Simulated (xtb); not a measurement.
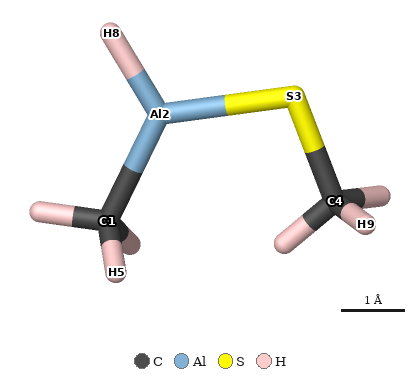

**Figure 1.** The structure as given in the input (stick view, seen at a tilt; atoms are numbered from 1 in the order of the input). Sticks mark near contacts. Bond lengths as drawn: Al–C 1.99 Å, Al–H 1.54 Å, Al–S 2.21 Å, C–H 1.09 to 1.10 Å and C–S 1.84 Å.

# Frequency calculation, with input and output: C$_{2}$H$_{7}$AlS (part 1 of 2)

C$_{2}$H$_{7}$AlS, SMILES [CH3][AlH][S]C, computed with GFN2-xTB (xtb 6.7.1 later snapshot).

The geometry was optimised with GFN2-xTB.

### Output
```
* xtb version 6.7.1
   ID    Z sym.   atoms
    1    6 C      1, 4
    2   13 Al     2
    3   16 S      3
    4    1 H      5-11

           -------------------------------------------------
          |                Calculation Setup                |
           -------------------------------------------------

          program call               : xtb input.xyz --ptb --raman --hess -I input.inp -P 1
          coordinate file            : input.xyz
          omp threads                :                     1

           -------------------------------------------------
          |                 G F N 2 - x T B                 |
           -------------------------------------------------

      * Hamiltonian:
        H0-scaling (s, p, d)           1.850000    2.230000    2.230000
        zeta-weighting                 0.500000
      * Dispersion:
        s8                             2.700000
        a1                             0.520000
        a2                             5.000000
        s9                             5.000000
      * Repulsion:
        kExp                           1.500000    1.000000
        rExp                           1.000000
      * Coulomb:
        alpha                          2.000000
        third order                    shell-resolved
        anisotropic                    true
        a3                             3.000000
        a5                             4.000000
        cn-shift                       1.200000
        cn-exp                         4.000000
        max-rad                        5.000000

          ...................................................
          :                      SETUP                      :
          :.................................................:
          :  # basis functions                  35          :
          :  # atomic orbitals                  33          :
          :  # shells                           17          :
          :  # electrons                        24          :
          :  max. iterations                   250          :
          :  Hamiltonian                  GFN2-xTB          :
          :  restarted?                      false          :
          :  GBSA solvation                  false          :
          :  PC potential                    false          :
          :  electronic temp.          300.0000000     K    :
          :  accuracy                    1.0000000          :
          :  -> integral cutoff          0.2500000E+02      :
          :  -> integral neglect         0.1000000E-07      :
          :  -> SCF convergence          0.1000000E-05 Eh   :
          :  -> wf. convergence          0.1000000E-03 e    :
          :  Broyden damping             0.4000000          :
          :  net charge                          0          :
          :  unpaired electrons                  0          :
          ...................................................

 iter      E             dE          RMSdq      gap      omega  full diag
   1    -12.2237932 -0.122238E+02  0.132E+01    4.32       0.0  T
   2    -12.2898744 -0.660812E-01  0.680E+00    3.82       1.0  T
   3    -12.2874329  0.244152E-02  0.482E+00    3.94       1.0  T
   4    -12.3006775 -0.132446E-01  0.119E+00    3.86       1.0  T
   5    -12.3017213 -0.104385E-02  0.906E-01    3.89       1.0  T
   6    -12.3019654 -0.244123E-03  0.185E-01    3.85       1.0  T
   7    -12.3019959 -0.305079E-04  0.135E-01    3.87       1.0  T
   8    -12.3020151 -0.191314E-04  0.446E-02    3.86       1.0  T
   9    -12.3020148  0.236605E-06  0.213E-02    3.86       1.4  T
  10    -12.3020152 -0.370489E-06  0.106E-02    3.86       2.9  T
  11    -12.3020154 -0.169771E-06  0.403E-03    3.86       7.5  T
  12    -12.3020154 -0.460619E-07  0.535E-04    3.86      56.3  T
  13    -12.3020154 -0.473896E-10  0.203E-04    3.86     148.5  T

   *** convergence criteria satisfied after 13 iterations ***

         #    Occupation            Energy/Eh            Energy/eV
      -------------------------------------------------------------
         1        2.0000           -0.6954433             -18.9240
       ...           ...                  ...                  ...
         6        2.0000           -0.4839219             -13.1682
         7        2.0000           -0.4748407             -12.9211
         8        2.0000           -0.4726551             -12.8616
         9        2.0000           -0.4651034             -12.6561
        10        2.0000           -0.3972496             -10.8097
        11        2.0000           -0.3831559             -10.4262
        12        2.0000           -0.3703226             -10.0770 (HOMO)
        13                         -0.2283750              -6.2144 (LUMO)
        14                         -0.2001539              -5.4465
        15                         -0.1953012              -5.3144
        16                         -0.1286235              -3.5000
        17                         -0.1049740              -2.8565
       ...                                ...                  ...
        33                          1.1517980              31.3420
      -------------------------------------------------------------
                  HL-Gap            0.1419476 Eh            3.8626 eV
             Fermi-level           -0.2993488 Eh           -8.1457 eV

 SCC (total)                   0 d,  0 h,  0 min,  0.006 sec
 SCC setup                      ...        0 min,  0.000 sec (  1.125%)
 Dispersion                     ...        0 min,  0.000 sec (  0.865%)
 classical contributions        ...        0 min,  0.000 sec (  0.140%)
 integral evaluation            ...        0 min,  0.001 sec ( 12.280%)
 iterations                     ...        0 min,  0.004 sec ( 61.275%)
 molecular gradient             ...        0 min,  0.001 sec ( 23.150%)
 printout                       ...        0 min,  0.000 sec (  0.952%)

         :::::::::::::::::::::::::::::::::::::::::::::::::::::
         ::                     SUMMARY                     ::
         :::::::::::::::::::::::::::::::::::::::::::::::::::::
         :: total energy             -12.168260113877 Eh    ::
         :: gradient norm              0.000031504685 Eh/a0 ::
         :: HOMO-LUMO gap              3.862590522551 eV    ::
         ::.................................................::
         :: SCC energy               -12.302005886834 Eh    ::
         :: -> isotropic ES            0.032958035630 Eh    ::
         :: -> anisotropic ES          0.002959806462 Eh    ::
         :: -> anisotropic XC          0.003313435945 Eh    ::
         :: -> dispersion             -0.005712828937 Eh    ::
         :: repulsion energy           0.133745772957 Eh    ::
         :: add. restraining           0.000000000000 Eh    ::
         :: total charge              -0.000000000000 e     ::
         :::::::::::::::::::::::::::::::::::::::::::::::::::::

           -------------------------------------------------
          |                Numerical Hessian                |
           -------------------------------------------------
step length          :   0.00500
SCC accuracy         :   0.30000
Hessian scale factor :   1.00000
frozen atoms in %    :   0.00000    0
RMS gradient         :   0.00003
estimated CPU  time      0.00 min
Hessian matrix computed using GFN2-xTB.

           -------------------------------------------------
          |                      P T B                      |
           -------------------------------------------------

                              @@@ @

Calculating vibrational intensities using PTB ...
estimated CPU  time      0.03 min
... done.

writing file <hessian>, containing the non-mass-weighted Hessian matrix in atomic units (Eₕ/Bohr²).

 projected vibrational frequencies (cm⁻¹)
eigval :       -0.00    -0.00    -0.00     0.00     0.00     0.00
eigval :       38.35    95.55   116.42   141.38   173.67   367.96
eigval :      441.80   473.84   572.00   611.25   665.84   700.76
eigval :      930.82   942.35  1294.30  1310.67  1435.61  1448.47
eigval :     1450.47  1455.65  1814.77  2909.15  2916.99  2940.56
eigval :     2984.90  3042.82  3043.72
           -------------------------------------------------
          |                Property Printout                |
           -------------------------------------------------

    * Orbital Energies and Occupations

         #    Occupation            Energy/Eh            Energy/eV
      -------------------------------------------------------------
         1        2.0000           -0.6954434             -18.9240
         2        2.0000           -0.6035412             -16.4232
         3        2.0000           -0.5857490             -15.9390
         4        2.0000           -0.5099975             -13.8777
         5        2.0000           -0.4999513             -13.6044
         6        2.0000           -0.4839213             -13.1682
         7        2.0000           -0.4748400             -12.9211
         8        2.0000           -0.4726545             -12.8616
         9        2.0000           -0.4651032             -12.6561
        10        2.0000           -0.3972492             -10.8097
        11        2.0000           -0.3831559             -10.4262
        12        2.0000           -0.3703227             -10.0770 (HOMO)
        13                         -0.2283747              -6.2144 (LUMO)
        14                         -0.2001538              -5.4465
        15                         -0.1953012              -5.3144
        16                         -0.1286233              -3.5000
        17                         -0.1049740              -2.8565
        18                         -0.0776956              -2.1142
        19                         -0.0525518              -1.4300
        20                          0.0147961               0.4026
        21                          0.0256870               0.6990
        22                          0.0479914               1.3059
        23                          0.1059535               2.8831
       ...                                ...                  ...
        33                          1.1517980              31.3420
      -------------------------------------------------------------
                  HL-Gap            0.1419480 Eh            3.8626 eV
             Fermi-level           -0.2993487 Eh           -8.1457 eV

     #   Z          covCN         q      C6AA      α(0)
     1   6          3.609    -0.222    25.545     7.300
     2  13          2.563     0.359    94.780    19.931
     3  16          1.806    -0.302   154.132    20.896
     4   6          3.745    -0.047    21.485     6.612
     5   1          0.924     0.058     2.218     2.329
     6   1          0.924     0.052     2.298     2.371
     7   1          0.924     0.058     2.219     2.329
     8   1          0.883    -0.148     7.619     4.321
     9   1          0.925     0.062     2.177     2.307
    10   1          0.925     0.062     2.177     2.307
    11   1          0.925     0.067     2.114     2.274

 Mol. C6AA /au·bohr⁶  :       1858.581180
 Mol. C8AA /au·bohr⁸  :      73945.185325
 Mol. α(0) /au        :         72.978493

Wiberg/Mayer (AO) data.
largest (>0.10) Wiberg bond orders for each atom

 ---------------------------------------------------------------------------
     #   Z sym  total        # sym  WBO       # sym  WBO       # sym  WBO
 ---------------------------------------------------------------------------
     1   6      3.918 --     2      1.043     6      0.927     7      0.919
                             5      0.919
     2  13      3.405 --     3      1.161     1      1.043     8      0.873
     3  16      2.255 --     2      1.161     4      0.964
     4   6      3.978 --     9      0.985    10      0.985     3      0.964
                            11      0.960
     5   1      0.997 --     1      0.919
     6   1      0.997 --     1      0.927
     7   1      0.997 --     1      0.919
     8   1      0.978 --     2      0.873
     9   1      0.996 --     4      0.985
    10   1      0.996 --     4      0.985
    11   1      0.995 --     4      0.960
 ---------------------------------------------------------------------------

Topologies differ in total number of bonds
Writing topology from bond orders to xtbtopo.mol
```

Timing: the xtb run behind this (11 atoms in its input) took 2.4 s on one thread of Arm Neoverse V1. Command: `xtb input.xyz --ptb --raman --hess -I input.inp -P 1 | tee xtb.out`. The host was shared with other jobs, which can slow a run.
